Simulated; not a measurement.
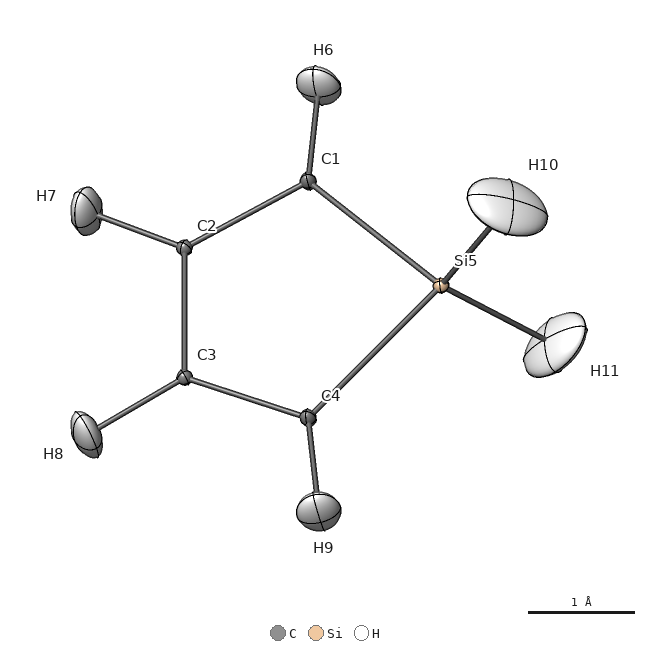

Displacement ellipsoids at the 50 % level, from the internal vibrations of the free molecule (harmonic, no overall translation or rotation; no half-axis is drawn under 0.075 Å). Vibrations computed with RKS PBE0-D4/def2-TZVP. Temperature: 600 K.

Question. Which atom moves most?

Answer. H10, H11, with U_eq = 0.0399 Å².

Question. Does H10 move more along its bond or across it?

Answer. Across it: the root-mean-square amplitude is 0.090 Å along the bond and up to 0.270 Å across, since bending and torsion are softer than stretching.

List U_eq and the three principal root-mean-square amplitudes for each kind of atom.

```tsv
atom	U_eq (Å²)	rms amplitudes (Å)
C1, C4	0.0028	0.035, 0.044, 0.073
C2, C3	0.0021	0.031, 0.044, 0.058
Si5	0.00076	0.022, 0.023, 0.035
H6, H9	0.0197	0.082, 0.136, 0.184
H7, H8	0.0220	0.082, 0.123, 0.209
H10, H11	0.0399	0.090, 0.197, 0.270
```

Run time: the PBE0-D4/def2-TZVP vibrational analysis behind this (11 atoms in its input) took 73 s on 4 threads of AMD EPYC 7R13. The host was shared, so the time is rough. The program was a development build.
